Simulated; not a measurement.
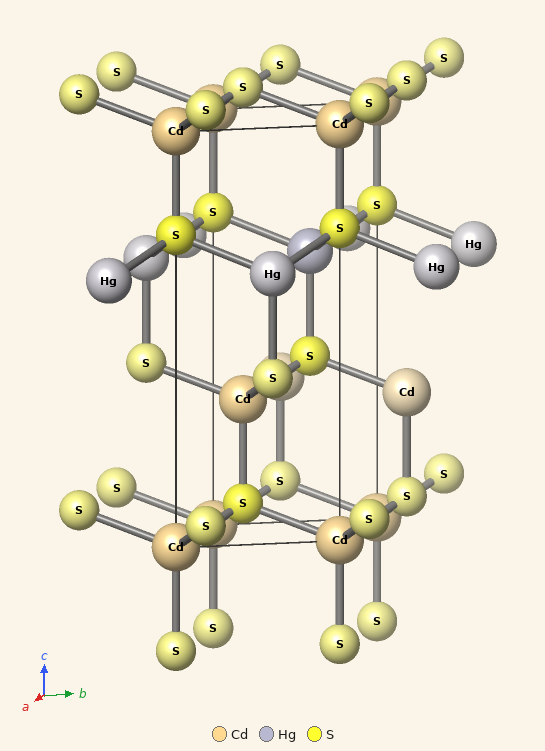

A ball-and-stick rendering, viewed slightly off an axis. The parallelepiped is the simulation cell. Periodic images bonded to atoms of the box are shown as well, in fainter colours.

The input file of the run:
```yaml
crystal:
  lattice:
    - [4.2083124819, 0.0, 0.0]
    - [-2.104156241, 3.6445055164, 0.0]
    - [0.0, 0.0, 10.2898583267]
  atoms:
    - { symbol: Cd, position: [0.0, 0.0, 0.0016241086] }
    - { symbol: Cd, position: [0.6666666667, 0.3333333333, 0.3330594962] }
    - { symbol: Hg, position: [0.3333333333, 0.6666666667, 0.6658967157] }
    - { symbol: S, position: [0.0, 0.0, 0.7520355733] }
    - { symbol: S, position: [0.3333333333, 0.6666666667, 0.4141796963] }
    - { symbol: S, position: [0.6666666667, 0.3333333333, 0.08320441] }
basis:
  ecutwfc: 420
kpoints:
  mp_grid: { grid: [12, 12, 4] }
  band_path:
    path:
      - [[0.0, 0.0, 0.0], [0.5, 0.0, 0.0], [0.33333333, 0.33333333, 0.0], [0.0, 0.0, 0.0], [0.0, 0.0, 0.5], [0.5, 0.0, 0.5], [0.33333333, 0.33333333, 0.5], [0.0, 0.0, 0.5]]
      - [[0.5, 0.0, 0.5], [0.5, 0.0, 0.0]]
      - [[0.33333333, 0.33333333, 0.5], [0.33333333, 0.33333333, 0.0]]
    npoints: 14
hamiltonian:
  xc: pbe
scf:
  occupations: { method: gaussian, width: 0.02 }
  n_extra_bands: 15
output:
  forces: true
  stress: true
  eigenvalues: true
  populations: true
  dos: { projected: true, de: 0.02, nscf_kmesh: { grid: [18, 18, 6] } }
  bader: true
  write_density: true
  write_potential: true
  elf: true
  volumetric_format: npy
```
Run as:
```sh
dft run input.yaml --threads 1 --pin off --max-ram 2560MiB --backend cpu --events-out ev --progress --plain --runs-dir out
```

Setup: DFT PBE, scalar-relativistic, plane waves, PAW; 420 eV cutoff, k-grid 12×12×4, Gaussian smearing of 0.02 eV, no spin polarisation.

**How are the electrons shared out in a Bader analysis?**

Cd +0.86 e; Hg +0.53 e; S -0.85 to -0.62 e.

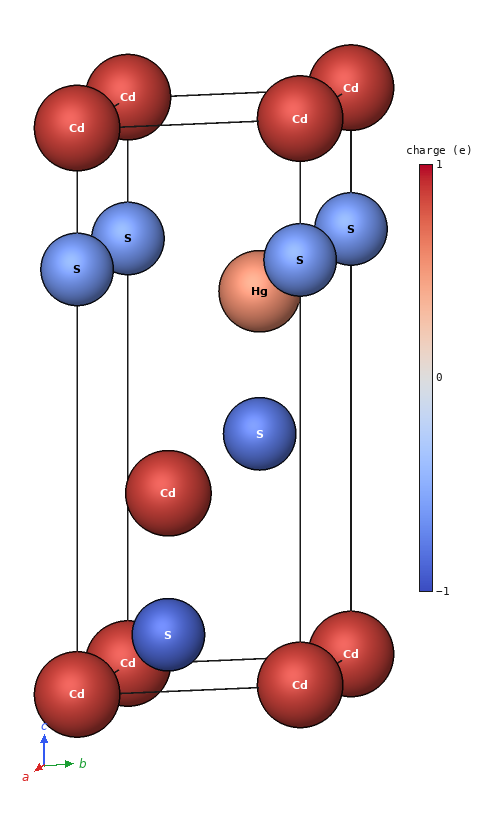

The atoms coloured by those charges.

The starting point was a structure type filled with these elements by a generator (whether the compound takes this form wasn't checked). Earlier steps of the study may have refined or changed the cell and positions. It went into a calculation with the program.

A run of the PBE single point behind this (6 atoms in its input) took 5.6 min of wall time on one thread of Arm Neoverse V1, with a peak memory of 1.1 GiB. The host was shared with other jobs. The program was a development build.
